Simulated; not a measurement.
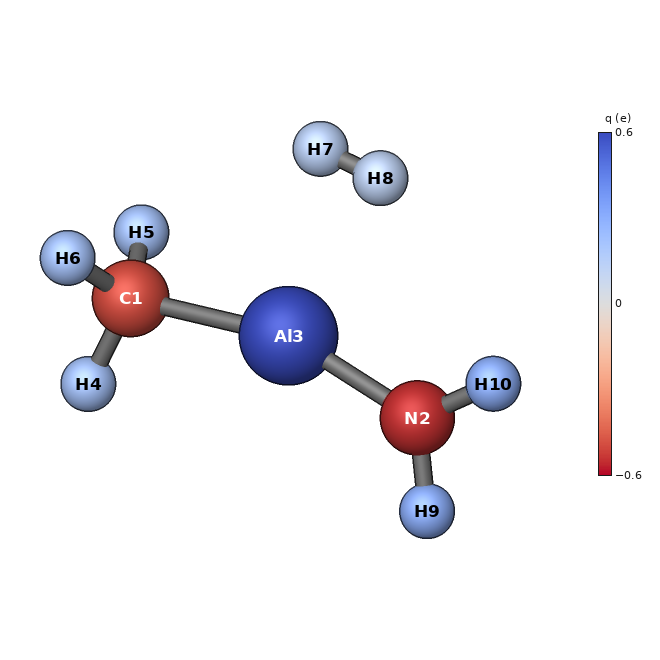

Atoms are coloured by their Mulliken charges. State: charge +1, singlet. The geometry was computed by an optimisation with PBE0-D4/def2-TZVP. No frequency run is at hand to confirm it as a minimum. Properties computed with RKS PBE0-D4/def2-TZVP.

Give the Mulliken charges atom by atom.

```json
{"atom": "C1", "value (e)": "−0.49"}
{"atom": "N2", "value (e)": "−0.54"}
{"atom": "Al3", "value (e)": "0.60"}
{"atom": "H4", "value (e)": "0.20"}
{"atom": "H5", "value (e)": "0.20"}
{"atom": "H6", "value (e)": "0.20"}
{"atom": "H7", "value (e)": "0.13"}
{"atom": "H8", "value (e)": "0.12"}
{"atom": "H9", "value (e)": "0.29"}
{"atom": "H10", "value (e)": "0.29"}
```

Mulliken values depend strongly on the basis set and can even reverse the polarity of a bond.

The PBE0-D4/def2-TZVP run behind this (10 atoms in its input) needed 27 s on 2 threads of Arm Neoverse V2. The host was shared with other jobs. The program was a development build.
